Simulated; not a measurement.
# Run report: Fe, single-point calculation

- system: Fe (Im-3m, 1 atom in the cell)
- method: DFT, LDA, plane waves, PAW, spin-polarised

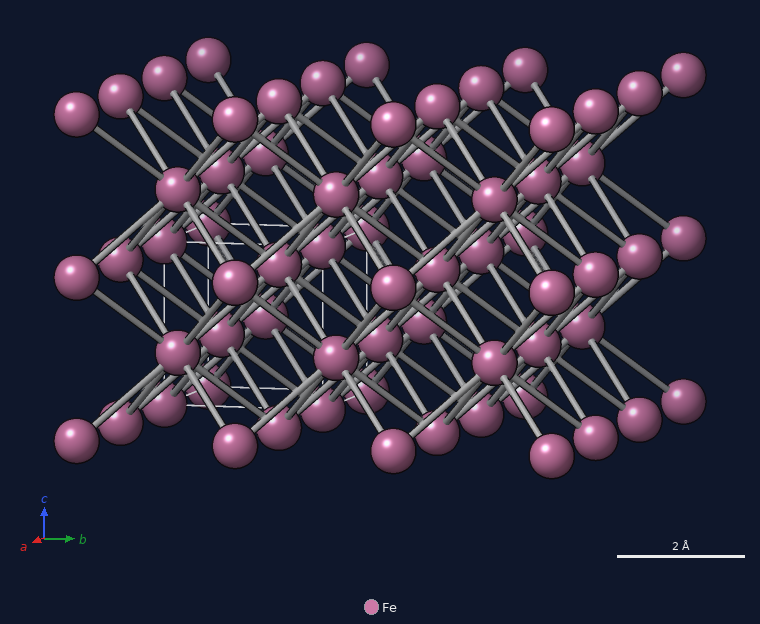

Fig. 1: The input geometry (ball-and-stick view of the cell 2 times as large as that of the calculation, set on its symmetry axes, repeated 3 × 3 × 2, seen slightly off an axis). An atom can appear more than once, as a periodic image. Near neighbours in the periodic cell (some may lie outside the picture): Fe has 8 Fe at 2.26 Å.

## The input
```yaml
crystal:
  lattice:
    - [-1.3031661531, 1.3031661531, 1.3031661531]
    - [1.3031661531, -1.3031661531, 1.3031661531]
    - [1.3031661531, 1.3031661531, -1.3031661531]
  atoms:
    - { symbol: Fe, position: [0.0, 0.0, 0.0], spin: 2.5 }
magnetization:
  spin_polarized: true
kpoints:
  mp_grid: { grid: [7, 7, 7] }
scf:
  occupations: { method: fermi_dirac, width: 0.2 }
  convergence: { dr2_threshold: 1.0e-11 }
hamiltonian:
  xc: lda
  pseudopotentials: { kind: paw }
output:
  forces: true
  stress: true
  eigenvalues: true
  populations: true
  write_density: true
  write_potential: true
  elf: true
  volumetric_format: npy
```

Hardware: 1 thread of Arm Neoverse V2, 112 GiB of memory available, shared host.

Launched with:
```bash
dft run input.yaml --threads 1 --pin off --max-ram 3072MiB --backend cpu --events-out ev --progress --plain --runs-dir out
```

## The program's output
```
Engine: dft, aarch64-unknown-linux-gnu
Pseudopotentials: kind: paw
Pseudopotential: Fe, paw, valence charge 16, recommended cutoff 420 eV (normal), Fe.paw
Functional definition: SPW92
  exchange = slater_x
  correlation = pw_c
Crystal: 1 atoms, lattice volume = 8.852 Å³
Basis set: ecut = 420 eV, 177 PW (Γ)
Bands: 14, of which v1, the nominal top of the filled ones, is band 8 counted from 1 (7 counted from 0)
Symmetry: 48 space group operations
Space group: Im-3m (ITA 229), of the structure as read, at distance tolerance 2.1e-5 Å
Magnetic group: BNS 229.140 (UNI 1642), of the structure as read, at distance tolerance 2.1e-5 Å
k-points: 20 of 343
Non-local potential: Fe, projectors of the file, l = 0: 3, l = 1: 2, l = 2: 3, l = 3: 1
PAW form: soft (Blöchl's): semilocal exchange-correlation on the pseudo side does not see the compensation charge
PAW frozen core: Fe, regenerated for the run's functional, and the local potential with it (the file was generated under x = pbe(κ = 0.804, μ = 0.2195149727645171), c = pbe(β = 0.06672455060314922))
PAW one-centre angular grid: Fe, 590 points (default); XC on 64 Gauss nodes
Initial density: superposition of atomic densities (chi_scale 0.1, normalization cell)
Starting moments: Σ|m| = 2.5 μB on 1 of 1 site
Initial wavefunctions: pseudopotential atomic-orbital guess
Functional: x = slater, c = lda
SCF iter   1: F=—  HF=-4419.883234 eV  |F-HF|=—  |Δ(HF+E_count)|=         —  Δρ=2.48e-1 (↑2.48e-1 ↓7.62e-2)  dr2=3.19e0  dr2_m=1.53e0  M=1.275 μB ∫|m|=1.278 μB  β_m=0.30  ethr=3.10e-3  ⟨swp⟩=4.8  Hψ=2548  notcnv=0
Mixer restart at iter 1: flushing history
preconditioner: auto → none  [metal: Δε(μ)=0.146 eV  Ē_g=17.143 eV  σ=0.200 eV  W_gap=0.18  n_scr=0 (ndim 8)  ℏωp=35.3 eV  f_vac=0.000  D(μ)=1.40/eV (n_scr^D=18)]
SCF iter   2: F=—  HF=-4418.523141 eV  |F-HF|=—  |Δ(HF+E_count)|=    1.36e0  Δρ=5.28e-2 (↑3.29e-2 ↓5.28e-2)  dr2=4.10e-2  dr2_m=1.33e-1  M=1.642 μB ∫|m|=1.653 μB  β_m=0.31  ethr=3.10e-3  ⟨swp⟩=3.4  Hψ=1468  notcnv=0  defer=8
SCF iter   3: F=—  HF=-4419.051171 eV  |F-HF|=—  |Δ(HF+E_count)|=   5.28e-1  Δρ=3.86e-2 (↑3.23e-2 ↓3.86e-2)  dr2=2.77e-3  dr2_m=1.01e-1  M=1.586 μB ∫|m|=1.599 μB  β_m=0.60  ethr=2.56e-4  ⟨swp⟩=2.4  Hψ=1199  notcnv=0  defer=8
SCF iter   4: F=—  HF=-4419.755733 eV  |F-HF|=—  |Δ(HF+E_count)|=   7.05e-1  Δρ=1.15e-2 (↑4.93e-3 ↓1.15e-2)  dr2=6.94e-3  dr2_m=4.28e-3  M=1.520 μB ∫|m|=1.537 μB  β_m=0.80  ethr=1.73e-5  ⟨swp⟩=2.9  Hψ=1265  notcnv=0  defer=8
SCF iter   5: F=—  HF=-4419.772090 eV  |F-HF|=—  |Δ(HF+E_count)|=   1.64e-2  Δρ=4.15e-3 (↑4.15e-3 ↓3.93e-3)  dr2=3.57e-3  dr2_m=4.66e-5  M=1.481 μB ∫|m|=1.497 μB  β_m=0.76  ethr=1.73e-5  ⟨swp⟩=2.2  Hψ=1065  notcnv=0  defer=8
SCF iter   6: F=—  HF=-4419.774775 eV  |F-HF|=—  |Δ(HF+E_count)|=   2.68e-3  Δρ=1.06e-3 (↑1.06e-3 ↓6.23e-4)  dr2=1.53e-4  dr2_m=5.17e-6  M=1.493 μB ∫|m|=1.510 μB  β_m=0.88  ethr=1.73e-5  ⟨swp⟩=2.1  Hψ=778  notcnv=0  defer=8
SCF iter   7: F=—  HF=-4419.774835 eV  |F-HF|=—  |Δ(HF+E_count)|=   6.08e-5  Δρ=1.89e-4 (↑1.89e-4 ↓3.17e-5)  dr2=1.76e-6  dr2_m=8.77e-7  M=1.496 μB ∫|m|=1.512 μB  β_m=0.94  ethr=9.57e-7  ⟨swp⟩=2.5  Hψ=811  notcnv=0  defer=8
SCF iter   8: F=—  HF=-4419.774835 eV  |F-HF|=—  |Δ(HF+E_count)|=   4.09e-8  Δρ=5.25e-5 (↑5.25e-5 ↓1.15e-5)  dr2=2.01e-7  dr2_m=4.16e-8  M=1.496 μB ∫|m|=1.512 μB  β_m=0.97  ethr=1.10e-8  ⟨swp⟩=1.9  Hψ=737  notcnv=0  defer=8
SCF iter   9: F=—  HF=-4419.774835 eV  |F-HF|=—  |Δ(HF+E_count)|=   4.59e-8  Δρ=8.42e-6 (↑8.42e-6 ↓3.34e-6)  dr2=1.35e-9  dr2_m=2.70e-9  M=1.496 μB ∫|m|=1.512 μB  β_m=0.98  ethr=1.25e-9  ⟨swp⟩=2.0  Hψ=706  notcnv=0  defer=8
SCF iter  10: F=—  HF=-4419.774835 eV  |F-HF|=—  |Δ(HF+E_count)|=  8.80e-10  Δρ=1.29e-6 (↑3.42e-7 ↓1.29e-6)  dr2=1.15e-10  dr2_m=2.86e-11  M=1.496 μB ∫|m|=1.512 μB  β_m=0.94  ethr=8.43e-12  ⟨swp⟩=2.0  Hψ=739  notcnv=0  defer=8
SCF iter  11: F=—  HF=-4419.774835 eV  |F-HF|=—  |Δ(HF+E_count)|=  6.37e-12  Δρ=3.31e-7 (↑3.31e-7 ↓6.22e-8)  dr2=6.20e-12  dr2_m=2.12e-12  M=1.496 μB ∫|m|=1.512 μB  β_m=0.88  ethr=1.00e-12  ⟨swp⟩=2.2  Hψ=758  notcnv=0  defer=8
SCF iter  12: F=-4419.774835 eV  HF=-4419.774835 eV  |F-HF|=0.00e0  |Δ(HF+E_count)|=  9.09e-13  Δρ=6.10e-8 (↑6.10e-8 ↓3.72e-8)  dr2=4.81e-13  dr2_m=1.76e-14  M=1.496 μB ∫|m|=1.512 μB  ethr=1.00e-12  ⟨swp⟩=4.3  Hψ=2150  notcnv=0
SCF 1 converged in 12 iterations: F = -4419.774835 eV  dr2 = 4.81e-13
  greatest PAW one-centre occupation: 1.003 electrons in one spin orbital (limit 2), on the Fe atom at site 0 (counted from 0), in its partial waves of l = 1
```

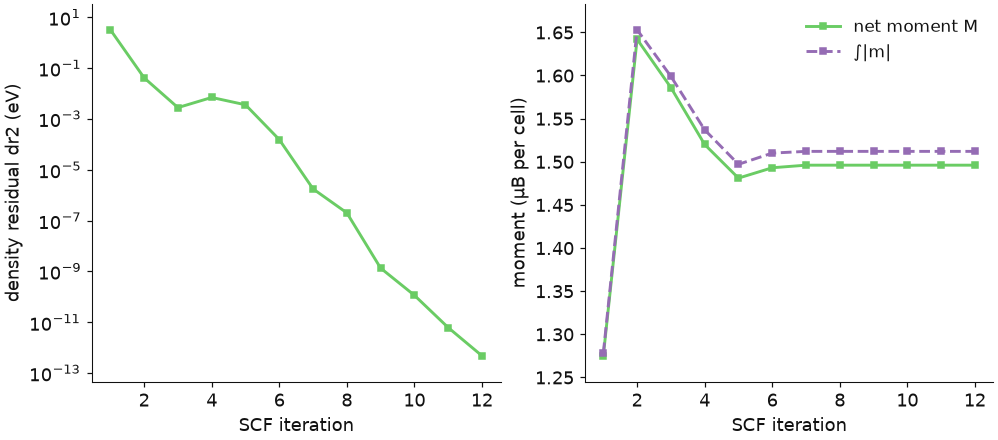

Fig. 2: Convergence of the self-consistent field: density residual dr2 and magnetic moment against the SCF iteration. The residual comes down, with one marked jump up, by a factor of about 2.5, at step 4. The net moment goes from 1.3 to 1.5 μB per cell.

```
SCF converged after 12 iterations
Magnetization: 1.4960 μB (8.7480 up, 7.2520 down)
Absolute magnetization: 1.5122 μB (∫|ρ↑−ρ↓|, with the PAW one-centre terms)
Spin contamination: 0.0094 ħ² per cell (⟨S²⟩ above its minimum at these occupations)
Per-site moments (μB) at R_I (Å): [(1.4736824721019366, 0.9310743699977291)]
Free energy (F): -4419.774835 eV
Harris-Foulkes:  -4419.774835 eV  (|F-HF|=0.00e0)
Internal energy: -4419.599219 eV  (E = F + TS)
E sigma→0 (E₀):  -4419.687027 eV
Entropy (-TS):   -0.175616 eV (-175.616 meV/atom)
Fermi energy:    24.671754 eV
--- Per-component energies (eV) ---
  E_band       = -120.772062
  E_kinetic    = 360.904791
  E_local      = -1755.708700  (includes V_loc(G=0)·N_el)
  E_nonlocal   = 220.091947
  E_hartree    = 753.756194
  E_xc         = -120.503807
  E_vxc        = -156.021122  (∫ρ·V_xc dr)
  E_paw        = -1304.936815  (= ΣΔE_a)
  E_vpaw       = -297.552000  (= ΣTr[D̂ρ^β])
  E_aug_tail   = 0.000671  (compensation charges beyond the density's cutoff)
  E_ewald      = -2573.605037
  E_core_change = 0.401536  (= ΣΔE_core)
  E_smearing   = -0.175616  (= −TS)
  E_closure    = 0.000000  (closes the sum)
  Σ components = -4419.774835   (vs F -4419.774835, Δ=0.00e0)
--- Forces (eV/Å), atoms counted from 1 ---
  atom   1  Fe    -0.00000000     0.00000000     0.00000000
  max |Σ_I F_I| component: 1.27e-31 eV/Å
--- Stress (GPa, compression-positive) ---
       56.846494      -0.000000      -0.000000
        0.000000      56.846494       0.000000
        0.000000       0.000000      56.846494
  P = ⅓ Tr σ = 56.8465 GPa (568.465 kbar)
--- Band table (eV; the first three rows and the last of 40) ---
  k-point 0 ↑: bands = ["-62.8635", "-28.7084", "-28.7084", "-28.7084", "14.5396", "21.8182", "21.8182", "21.8182", "23.8218", "23.8218", "50.9771", "50.9771", "50.9771", "58.5895"]
  k-point 1 ↑: bands = ["-62.8196", "-28.8997", "-28.7679", "-28.7095", "15.5418", "21.4841", "21.7379", "22.4636", "23.5507", "23.8542", "47.8130", "50.0476", "51.2358", "57.6030"]
  k-point 2 ↑: bands = ["-62.7206", "-29.3185", "-28.9003", "-28.7119", "17.6617", "20.7813", "21.7607", "23.6008", "23.9758", "24.0738", "41.5704", "47.0431", "51.6600", "52.5594"]
  k-point 19 ↓: bands = ["-60.7735", "-27.7545", "-27.7163", "-27.7163", "19.5428", "19.5435", "26.2598", "26.2598", "26.6476", "34.4935", "37.8488", "37.8488", "44.3189", "45.5590"]
--- Löwdin populations: 1 site ---
  site symbol       q [e]    m [muB]
     0     Fe     15.8134     1.5145
  spilling = 0.011662 (of n_electrons = 16.000000)
```

## File populations.tsv
```
# site	symbol	l	j	q_up	q_dn
# orbitals = lowdin
# n_electrons = 16.000000
# spilling = 0.011662
0	Fe	0_3S	-	0.987560	0.987672
0	Fe	0_4S	-	0.418032	0.429618
0	Fe	1_3P	-	2.997006	2.996231
0	Fe	2_3D	-	4.261351	2.735932
```

## File rho_z.tsv
```
# z_ang	rho[e/angstrom^3]	rho_spin[e/angstrom^3]
# format = dft-planar-average/11
# lattice	-1.303166153	1.303166153	1.303166153
# lattice	1.303166153	-1.303166153	1.303166153
# lattice	1.303166153	1.303166153	-1.303166153
# sites	1
# site	26	0.000000000	0.000000000	0.000000000
0.000000	4.016504e0	4.092305e-1
0.141072	3.722619e0	3.794056e-1
0.282144	2.988133e0	3.028394e-1
0.423216	2.126093e0	2.095263e-1
0.564287	1.394055e0	1.274756e-1
0.705359	8.936956e-1	6.929971e-2
0.846431	6.102882e-1	3.443585e-2
0.987503	4.872978e-1	1.776518e-2
1.128575	4.579544e-1	1.326128e-2
1.269647	4.872978e-1	1.776518e-2
1.410719	6.102882e-1	3.443585e-2
1.551791	8.936956e-1	6.929971e-2
1.692862	1.394055e0	1.274756e-1
1.833934	2.126093e0	2.095263e-1
1.975006	2.988133e0	3.028394e-1
2.116078	3.722619e0	3.794056e-1
```

## File v_z.tsv
```
# z_ang	v_es[eV]	v_tot_up[eV]	v_tot_dn[eV]
# format = dft-planar-average/11
# xc	lda
# density_cutoff_ev	1680
# datasets	Fe=:simpson_from_first_knot:soft:shift=-2091163
# lattice	-1.303166153	1.303166153	1.303166153
# lattice	1.303166153	-1.303166153	1.303166153
# lattice	1.303166153	1.303166153	-1.303166153
# sites	1
# site	26	0.000000000	0.000000000	0.000000000
0.000000	2.294335e0	-1.457232e1	-1.420494e1
0.141072	2.834782e0	-1.386345e1	-1.349359e1
0.282144	4.417990e0	-1.180657e1	-1.143227e1
0.423216	6.931091e0	-8.597133e0	-8.225304e0
0.564287	1.015245e1	-4.562731e0	-4.212582e0
0.705359	1.370942e1	-1.869660e-1	1.145819e-1
0.846431	1.706623e1	3.878707e0	4.111798e0
0.987503	1.958579e1	6.883009e0	7.052806e0
1.128575	2.056455e1	8.034466e0	8.178081e0
1.269647	1.958579e1	6.883009e0	7.052806e0
1.410719	1.706623e1	3.878707e0	4.111798e0
1.551791	1.370942e1	-1.869660e-1	1.145819e-1
1.692862	1.015245e1	-4.562731e0	-4.212582e0
1.833934	6.931091e0	-8.597133e0	-8.225304e0
1.975006	4.417990e0	-1.180657e1	-1.143227e1
2.116078	2.834782e0	-1.386345e1	-1.349359e1
```

## Summary

```csv
quantity,value
outcome,converged
space group (tolerance 0.01 Å),Im-3m (229)
electrons treated,16
free energy,−4419.7748 eV
Fermi energy,24.672 eV
net moment of the cell,1.50 μB
integrated absolute moment,1.51 μB
pressure,56.85 GPa
largest force (length of the vector),under 0.001 eV/Å
wall time,1 s
peak memory,0.25 GiB
```

Settings chosen away from the usual ones: kpoints.mp_grid.grid = [7, 7, 7], scf.occupations.method = "fermi_dirac", scf.occupations.width = 0.2, scf.convergence.dr2_threshold = 1e-11. These settings are looser than, or depart from, a standard set-up, so the numbers are not reference values for this system.
